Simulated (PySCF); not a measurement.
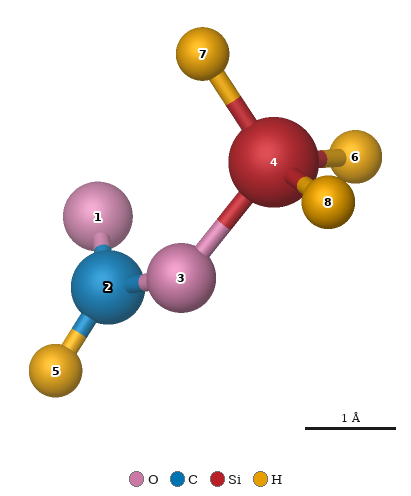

The input geometry (ball-and-stick view, seen at a tilt; atoms are numbered from 1 in the order of the input). Bond lengths as drawn: C–H 1.11 Å, C–O 1.19 to 1.31 Å, H–Si 1.46 Å and O–Si 1.67 Å.

# Run report: CH$_{4}$O$_{2}$Si, NMR shielding calculation

CH$_{4}$O$_{2}$Si, SMILES O=CO[SiH3], computed with GIAO PBE0/pcSseg-1 NMR shielding, non-relativistic, gas phase (PySCF 2.14.0).

The geometry comes from this level: GFN2-xTB. Figures and captions count atoms from 1; the log counts them from 0 in places.

**Input file**
```
{"job": {"kind": "nmr", "xc": "PBE0", "basis": "pcSseg-1"}, "charge": 0, "multiplicity": 1}
O      1.551879    -0.945905     0.654963
C      1.467106     0.082411     0.054532
O      0.352316     0.637154    -0.347794
Si    -1.160166    -0.024264    -0.071673
H      2.340637     0.694129    -0.235315
H     -1.225033    -1.328139    -0.720375
H     -1.370682    -0.115842     1.367851
H     -1.947000     1.009869    -0.726753
```

The first line tells a small driver script what to run in PySCF; the rest is the geometry in Å.

Run as:
```bash
OMP_NUM_THREADS=1 python <driver script> task.json out
```

**The program's output**
```
coarse grid: 7368 points
cycle   1  E = -479.9388577865  dE =  6.009e-01  |g| = 8.844e-01  |ddm| = 2.480e+00
cycle   2  E = -479.6496159071  dE =  2.892e-01  |g| = 1.530e+00  |ddm| = 1.404e+00
cycle   3  E = -480.0688449974  dE = -4.192e-01  |g| = 2.451e-01  |ddm| = 9.992e-01
cycle   4  E = -480.0789914792  dE = -1.015e-02  |g| = 7.217e-02  |ddm| = 1.729e-01
cycle   5  E = -480.0798649899  dE = -8.735e-04  |g| = 9.361e-03  |ddm| = 3.982e-02
cycle   6  E = -480.0798806657  dE = -1.568e-05  |g| = 2.747e-03  |ddm| = 8.683e-03
cycle   7  E = -480.0798822326  dE = -1.567e-06  |g| = 6.008e-04  |ddm| = 2.439e-03
final grid: 67040 points
cycle   8  E = -480.1225268682  dE = -1.584e-06  |g| = 1.005e-02  |ddm| = 1.150e-02
cycle   9  E = -480.1224974783  dE =  2.939e-05  |g| = 1.639e-02  |ddm| = 1.250e-02
cycle  10  E = -480.1225428280  dE = -4.535e-05  |g| = 1.911e-03  |ddm| = 8.501e-03
cycle  11  E = -480.1225434727  dE = -6.447e-07  |g| = 1.752e-04  |ddm| = 1.092e-03
cycle  12  E = -480.1225434781  dE = -5.491e-09  |g| = 2.710e-05  |ddm| = 1.307e-04
cycle  13  E = -480.1225434783  dE = -1.342e-10  |g| = 6.466e-06  |ddm| = 2.893e-05
```

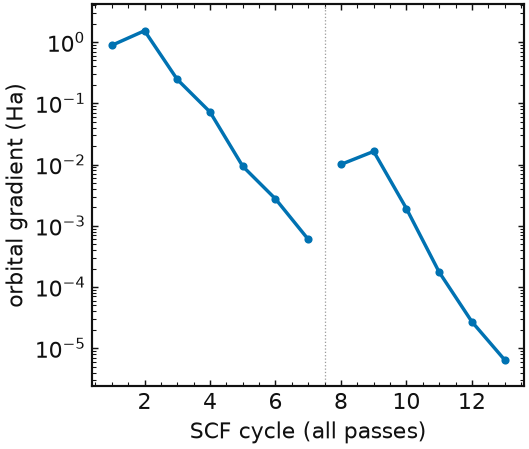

Convergence of the self-consistent field: orbital gradient against the SCF cycle. The dotted line marks the change from a coarse to the final integration grid. The first 7 cycles use a coarse grid, the final grid takes over at cycle 8, and the field converges after 13 cycles in all.

```
converged SCF energy = -480.1225434783

GIAO shielding tensors (ppm)
atom      isotropic    diamagn.    paramagn.     s11        s22        s33       span
  0 O     -127.359     401.356    -528.715   -399.354   -250.004    267.279    666.632
  1 C       21.718     246.966    -225.247    -79.577     63.763     80.969    160.546
  2 O      149.599     399.279    -249.680     -1.183    219.151    230.829    232.012
  3 Si     387.802     879.959    -492.157    360.642    360.946    441.819     81.177
  4 H       23.603      26.523      -2.920     19.162     23.609     28.039      8.877
  5 H       26.669      29.688      -3.019     23.715     25.071     31.221      7.506
  6 H       26.671      29.697      -3.026     23.716     25.075     31.223      7.507
  7 H       27.104      29.520      -2.416     23.744     25.972     31.597      7.853
```

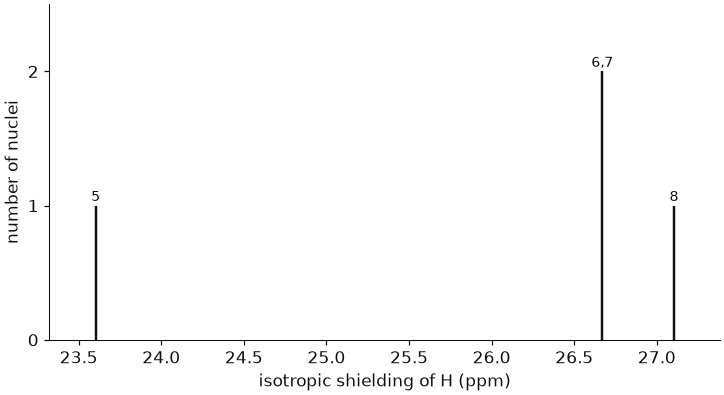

Isotropic shieldings of the hydrogen nuclei in this fixed geometry, labelled by atom number; shielding grows to the right, so chemical shift grows to the left. The least shielded is H5 (23.6 ppm), the most shielded H8 (27.1 ppm).

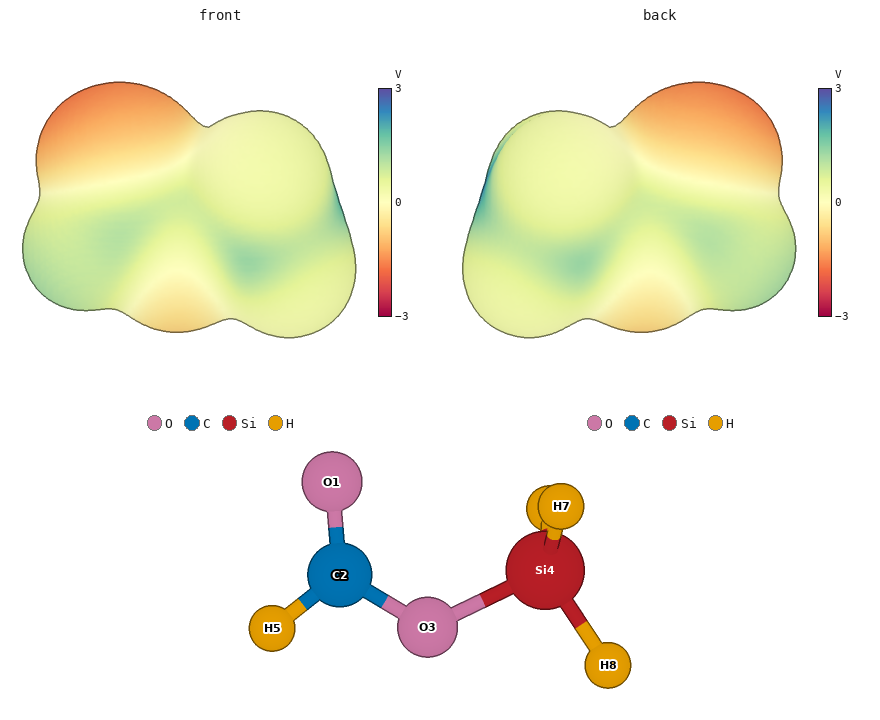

The electrostatic potential painted on the density surface at 0.002 e/bohr³, seen face on and from behind; red is negative and blue positive. The bare structure is drawn below in the same view.

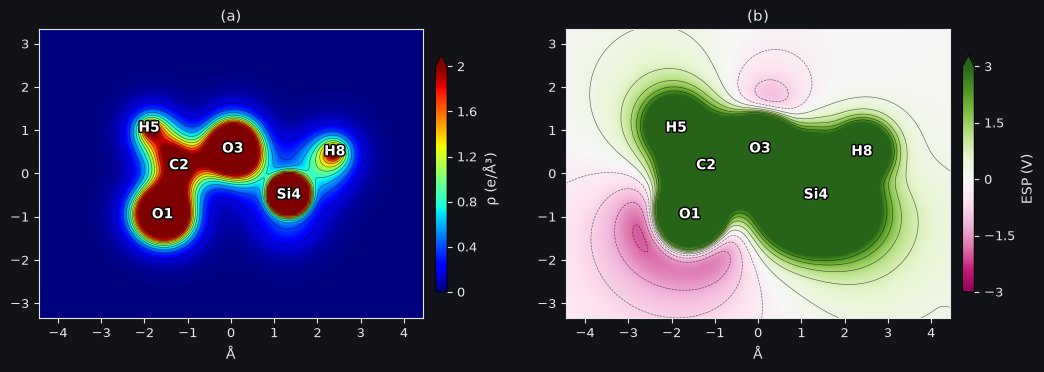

(a) total electron density; (b) electrostatic potential on the plane of atoms O1, C2 and O3. The section cuts through O, C, Si and H sites. C–O (1.19 Å): ρ is about 3.4 e/Å³ halfway. Si–O (1.67 Å): ρ is about 1 e/Å³ halfway. C–O (1.31 Å): ρ is about 2.6 e/Å³ halfway.

**Results in brief**

- outcome: converged
- total energy: −480.122543 hartree
- HOMO: −8.44 eV
- LUMO: −0.09 eV
- dipole moment: 1.90 D
- isotropic shielding, O: −127.4 to 149.6 ppm
- isotropic shielding, C: 21.7 ppm
- isotropic shielding, Si: 387.8 ppm
- isotropic shielding, H: 23.6 to 27.1 ppm
- hardware: 1 CPU thread, shared host
- wall time: 7.5 s
- peak memory: 0.41 GiB

Hardware used: one thread of Arm Neoverse V1. The machine was shared with other jobs.
